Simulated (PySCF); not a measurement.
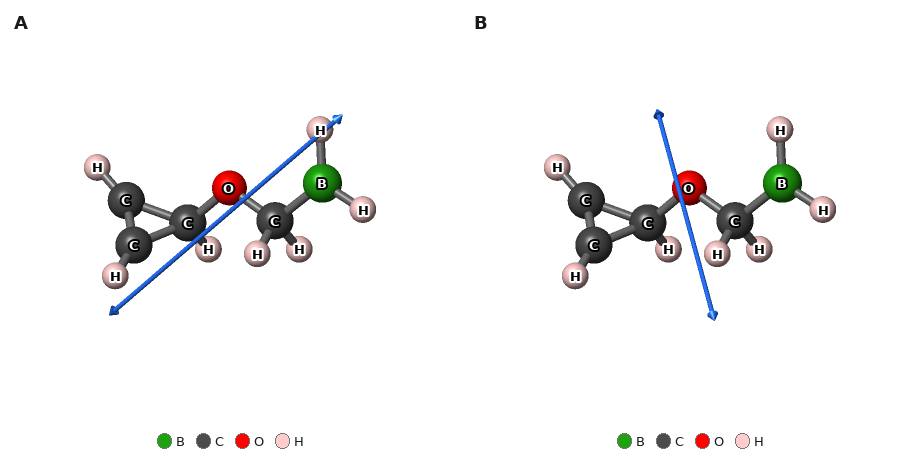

The double arrows show the directions of two transition dipoles from the ground state (lengths mean nothing). Computed geometry: PBE0-D3(BJ)/def2-SVP optimisation. No frequency run is at hand to confirm it as a minimum. Method: TDDFT LC-wPBE/def2-SVPD, vertical, gas phase, core orbitals frozen in the response (PySCF 2.14.0).

Question. One belongs to singlet state 4 and one to singlet state 5. Which is which?

Answer. A: state 4, 6.29 eV (197 nm), oscillator strength 0.023, mainly HOMO → LUMO (weight 0.74).
B: state 5, 6.97 eV (178 nm), oscillator strength 0.044, mainly HOMO−1 → LUMO+2 (weight 0.53).

Cost: the TDDFT LC-wPBE/def2-SVPD run behind this (13 atoms in its input) took 2.9 min of wall time on one thread of Arm Neoverse N1, with a peak memory of 0.82 GiB. The host was shared, so the time is rough.
